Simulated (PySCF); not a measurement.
## NMR shielding calculation, with input and output: C₂H₅ClGeO₂

System: C₂H₅ClGeO₂.
Method: GIAO PBE0/pcSseg-1 NMR shielding, non-relativistic, gas phase (PySCF 2.14.0).

The run did not end well. The geometry comes from this level: GFN2-xTB.

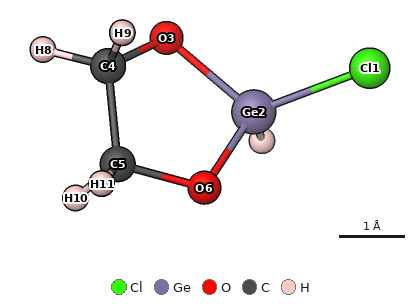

*The input geometry (ball-and-stick view, seen at a tilt; atoms are numbered from 1 in the order of the input). Sticks mark near contacts.*

Bond lengths as drawn: Cl–Ge 2.08 Å, C–C 1.54 Å, C–H 1.09 Å, C–O 1.41 to 1.42 Å, Ge–H 1.51 Å and Ge–O 1.78 Å.

**The input**
```
{"job": {"kind": "nmr", "xc": "PBE0", "basis": "pcSseg-1", "pop": true, "scf": {"max_cycle": 5}}, "charge": 0, "multiplicity": 1}
Cl     2.937275    -0.241204     1.335440
Ge     1.574131    -0.119189    -0.233179
O      0.444230     1.253293    -0.111158
C     -0.848336     0.809693     0.256879
C     -0.995908    -0.674893    -0.124773
O      0.264467    -1.306961    -0.012399
H      2.235213    -0.130723    -1.589222
H     -1.581573     1.421958    -0.272131
H     -0.979505     0.936728     1.336155
H     -1.354327    -0.759684    -1.155556
H     -1.690242    -1.186347     0.543981
```

The first line tells a small driver script what to run in PySCF; the rest is the geometry in Å.

Command:
```bash
OMP_NUM_THREADS=1 python <driver script> task.json out
```

**Output**
```
final grid: 96480 points
cycle   1  E = -2765.7985602873  dE =  2.501e-01  |g| = 1.290e+00  |ddm| = 3.198e+00
cycle   2  E = -2765.4465294639  dE =  3.520e-01  |g| = 1.897e+00  |ddm| = 2.044e+00
cycle   3  E = -2766.0001839237  dE = -5.537e-01  |g| = 2.102e-01  |ddm| = 1.438e+00
cycle   4  E = -2766.0071021017  dE = -6.918e-03  |g| = 8.229e-02  |ddm| = 1.791e-01
cycle   5  E = -2766.0079912769  dE = -8.892e-04  |g| = 1.094e-02  |ddm| = 6.566e-02
SCF not converged, last energy = -2766.0079912769
```

**Outcome**

- outcome: not converged
- total energy: −2766.007991 hartree
- HOMO: −7.93 eV
- LUMO: −0.15 eV
- dipole moment: 1.70 D
- hardware: 1 CPU thread, shared host
- wall time: 3.7 s
- peak memory: 0.66 GiB

Some settings of this run were drawn to be unusual or wrong. The run did not converge. At least one of its steps failed, so the values that rest on that step are not results. Spin–orbit coupling is left out, which matters for the heavy atoms.

Hardware: one thread of Arm Neoverse V2. The machine was shared with other jobs.
